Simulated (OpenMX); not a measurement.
System: CsCl-type TiAs, space group Pm-3m, 2 atoms in the cell.

Space group Pm-3m (No. 221). a = 3.195 Å, b = 3.195 Å, c = 3.195 Å, α = 90.00°, β = 90.00°, γ = 90.00°
| atom | site | symmetry | x | y | z |
| --- | --- | --- | --- | --- | --- |
| Ti | 1b | m-3m | 0.5000 | 0.5000 | 0.5000 |
| As | 1a | m-3m | 0.0000 | 0.0000 | 0.0000 |

Computed with OpenMX: PBE, OpenMX 2013 PBE set, Ti7.0-s3p2d2, As7.0-s3p2d2, grid cutoff 500 Ry, non-collinear spin, zero start, spin-orbit coupling, 5×5×5 k mesh, Fermi-Dirac smearing of 0.05 eV.

What will the band structure look like? The path is Γ–X–M–Γ–R–X|M–R.

A metal: 4 spinor bands cross the Fermi level along this path (the two partners of a degenerate pair count as two). Bands cross the Fermi level on every line of the path. At M the nearest levels lie 1.25 eV below and 0.77 eV above the Fermi level.

The k mesh is coarse (spacing up to 0.39 Å⁻¹), so the values aren't converged. The basis of atomic orbitals isn't converged, which shifts gaps and empty levels. The cell was built by a generator and needn't be a form met in nature.

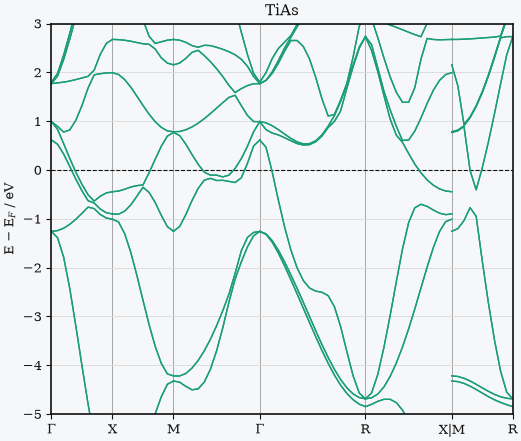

Band structure. Energies are counted from the Fermi level.

The PBE band structure with spin-orbit coupling behind this (2 atoms in its input) took 4.6 min of wall time on one thread of Arm Neoverse V2. The command was `openmx TiAs.dat -nt 1 > TiAs.std`. The host was shared with other jobs, which can slow a run.
